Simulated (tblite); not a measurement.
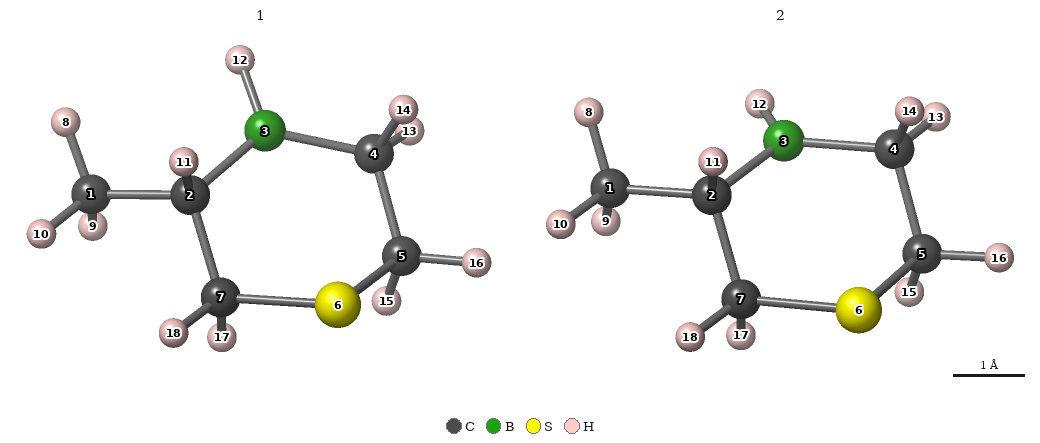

Two geometries of C5H11BS, drawn at one scale. One is the start of a relaxation, the other its converged end. A ball-and-stick model, seen at a tilt.

Method: GFN2-xTB geometry optimisation, gas phase in tblite 0.8.0. 

Which of the two is the end point?

Structure 1 is the relaxed one. The atom that moves furthest after the best rigid fit is H12 (0.92 Å). By element the largest moves are H 0.92 Å, B 0.22 Å, C 0.16 Å, S 0.08 Å. Among the contacts that change: C1–H8 1.119 → 1.087 Å, B3–C4 1.604 → 1.575 Å, C1–H9 1.114 → 1.088 Å, C5–S6 1.837 → 1.819 Å. Bond angles that change, for instance: B3–C4–C5 109.9° → 116.9°, B3–C2–H11 108.8° → 103.3°, C2–B3–C4 117.5° → 122.0°. Groups turn about B3–C4 by about 35°, C2–B3 by about 30°. After 86 geometry steps the energy has fallen by 0.234 eV. Cost: 0.85 s on 1 thread of Arm Neoverse N1, with other jobs on the host.
